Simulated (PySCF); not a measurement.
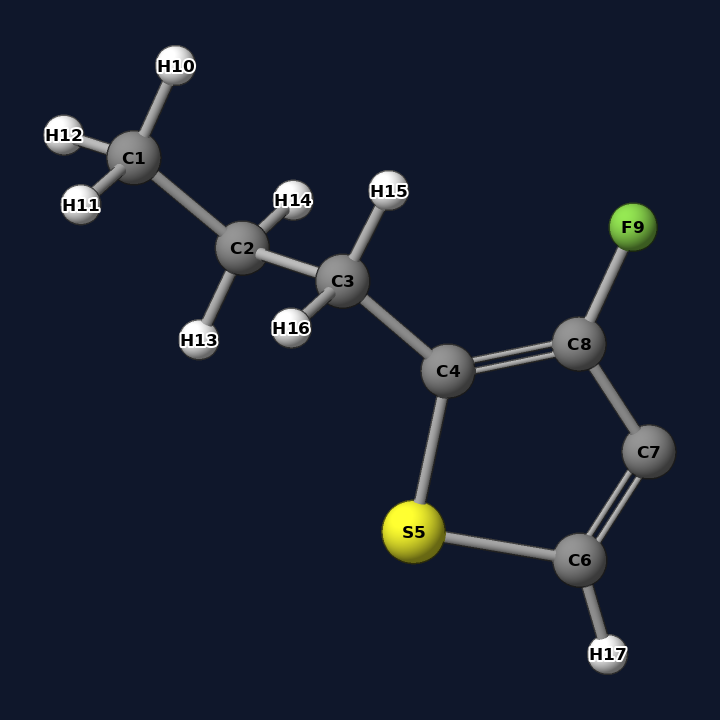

The questions are on Mulliken spin populations. State: neutral, doublet. The geometry was computed by an optimisation with GFN2-xTB. No frequency run is at hand to confirm it as a minimum. Properties computed with UKS B3LYP, pcH-1 on C F H S, non-relativistic (PySCF 2.14.0).

Q: Which atom carries the largest spin population?

A: C7 (0.97 e).

Q: Which atom has the lowest spin population?

A: C6 (−0.11 e); a negative value comes from spin polarisation.

Give the Mulliken spin populations atom by atom.

```json
{"atom": "C1", "value (e)": "0.00"}
{"atom": "C2", "value (e)": "0.00"}
{"atom": "C3", "value (e)": "0.01"}
{"atom": "C4", "value (e)": "0.04"}
{"atom": "S5", "value (e)": "0.10"}
{"atom": "C6", "value (e)": "−0.11"}
{"atom": "C7", "value (e)": "0.97"}
{"atom": "C8", "value (e)": "−0.03"}
{"atom": "F9", "value (e)": "0.00"}
{"atom": "H10", "value (e)": "0.00"}
{"atom": "H11", "value (e)": "0.00"}
{"atom": "H12", "value (e)": "0.00"}
{"atom": "H13", "value (e)": "0.00"}
{"atom": "H14", "value (e)": "0.00"}
{"atom": "H15", "value (e)": "0.00"}
{"atom": "H16", "value (e)": "0.00"}
{"atom": "H17", "value (e)": "0.02"}
```

Mulliken values depend strongly on the basis set.

The PySCF run behind this (17 atoms in its input) took 2.7 min (wall time) on one thread of Arm Neoverse V1, with a peak memory of 1.2 GiB. The host was shared with other jobs, which can slow a run.
